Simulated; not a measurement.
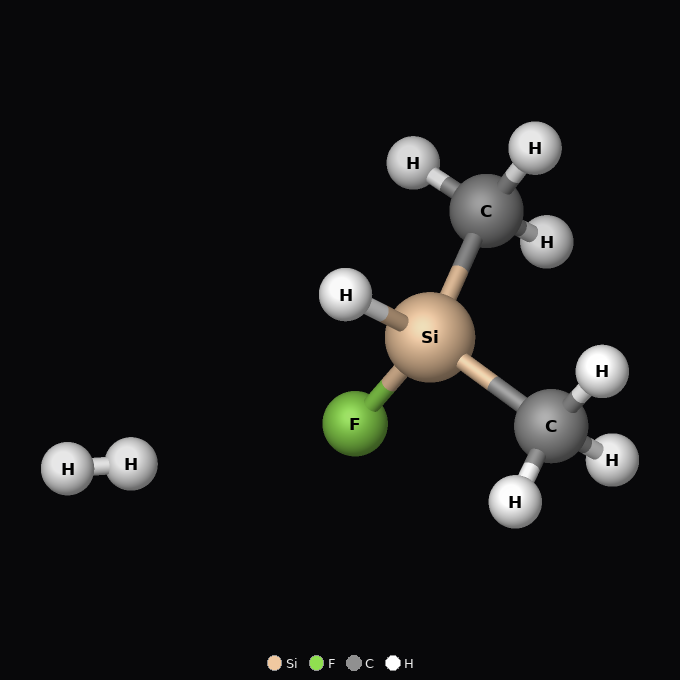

The geometry was computed by an optimisation with PBE0-D4/def2-TZVP. Method: RKS r2SCAN0-D4/def2-TZVPP.

Give the dispersion correction at this level.

−5.8 kJ/mol.

Time and hardware: the r2SCAN0-D4/def2-TZVPP run behind this (13 atoms in its input) needed 6.5 s of wall time on 4 threads of AMD EPYC. The host was shared, and the program was a development build.
